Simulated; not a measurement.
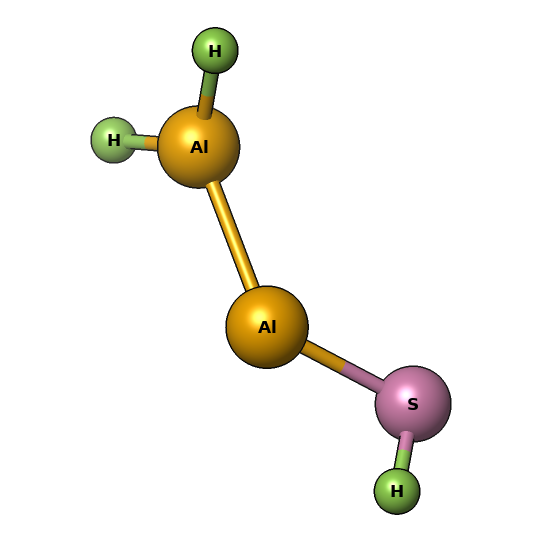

Rendered structure (ball-and-stick style).

Charge 0, doublet. The computed structure is the end point of a PBE0-D4/def2-TZVP optimisation. No frequency run is at hand to confirm it as a minimum.

Question: Count the atoms of each element.

Answer: Al₂H₃S, 6 atoms: 2 aluminium, 3 hydrogen and 1 sulfur.

Question: Write the SMILES.

Answer: [AlH2][Al][SH]

Question: What is the point group of this geometry?

Answer: Cs.

The PBE0-D4/def2-TZVP relaxation behind this (6 atoms in its input) took 42 s of wall time on 2 threads of Arm Neoverse V2. The host was shared, and the program was a development build.
